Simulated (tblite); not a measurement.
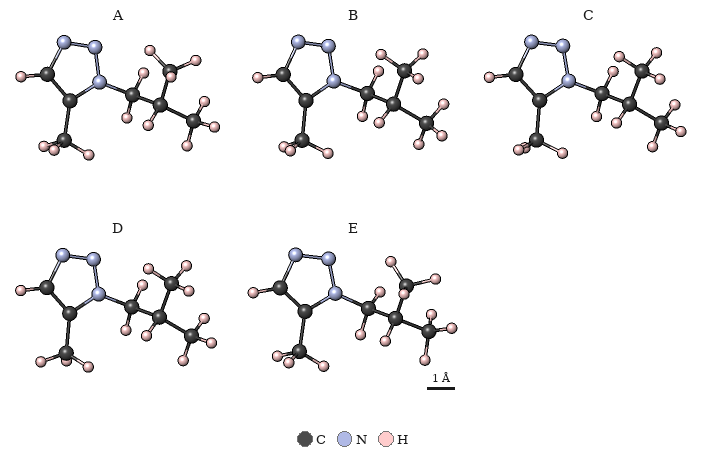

5 geometries from one relaxation of C$_{7}$H$_{13}$N$_{3}$, in shuffled order. Style: ball-and-stick. Shown at a tilt.

All numbers below come from GFN2-xTB geometry optimisation, gas phase (tblite). 

Question: Put them in the order of the run, from the start to the converged end.

Answer: E, A, B, C, D. They are steps 0, 33, 53, 111, 148, at +21.4 kcal/mol, +2.51 kcal/mol, +1.09 kcal/mol, +0.39 kcal/mol relative to the last. The atom that moves furthest after the best rigid fit is an H atom (0.96 Å). By element the largest moves are H 0.96 Å, C 0.21 Å, N 0.09 Å. Among the contacts that change: N–N 1.337 → 1.278 Å, C–H 1.137 → 1.091 Å, C–N 1.460 → 1.434 Å, C–H 1.112 → 1.087 Å. Among the angles between lasting bonds that change: C–C–C 124.0° → 132.2°, C–C–N 110.1° → 103.6°, N–C–H 113.6° → 107.1°. Groups turn about C–C by about 50°, C–C by about 50°, C–C by about 20°. The energy falls by 21.4 kcal/mol in 148 geometry steps.
